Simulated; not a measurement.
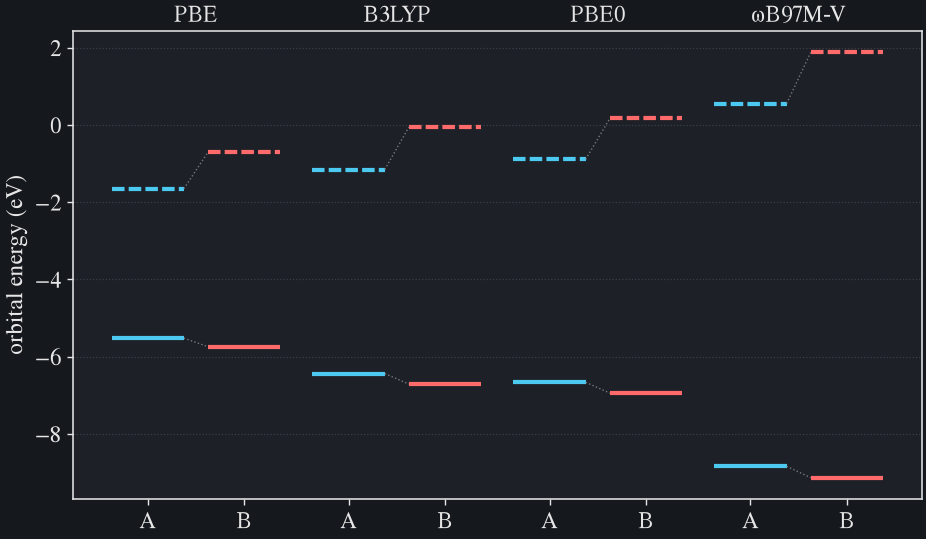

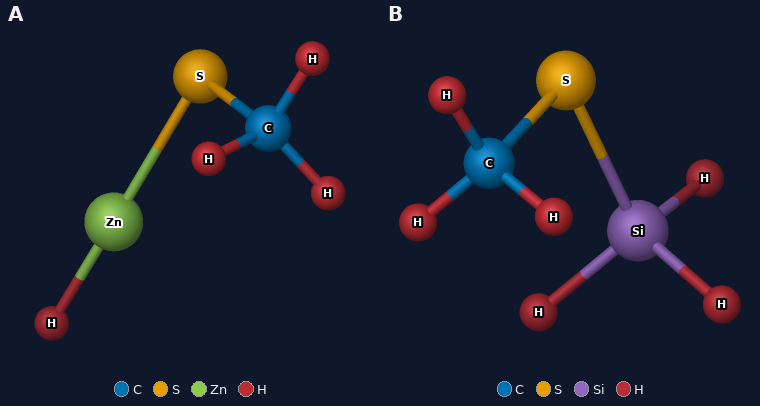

One change: A, CH₄SZn (SMILES C[S][ZnH]), becomes B, CH₆SSi (SMILES CS[SiH3]). ZnH on S is replaced by SiH₃. HOMO (solid) and LUMO (dashed) computed in def2-TZVPP at PBE0-D4/def2-TZVP geometries, both minima by their frequencies, gas phase. Empty levels above zero depend strongly on the basis.

What does the change do to HOMO and LUMO?

Answer. PBE: the HOMO falls by 0.22 eV, the LUMO rises by 0.95 eV, and the separation goes from 3.87 to 5.04 eV. B3LYP: the HOMO falls by 0.27 eV, the LUMO rises by 1.10 eV, and the separation goes from 5.28 to 6.66 eV. PBE0: the HOMO falls by 0.28 eV, the LUMO rises by 1.06 eV, and the separation goes from 5.78 to 7.11 eV. ωB97M-V: the HOMO falls by 0.30 eV, the LUMO rises by 1.33 eV, and the separation goes from 9.39 to 11.01 eV.

Do the functionals agree on the effect?

Answer. They agree on the direction for both levels; the HOMO shift lies between −0.30 and −0.22 eV and the LUMO shift between 0.95 and 1.33 eV, while the separations themselves differ by up to 6.0 eV between functionals.
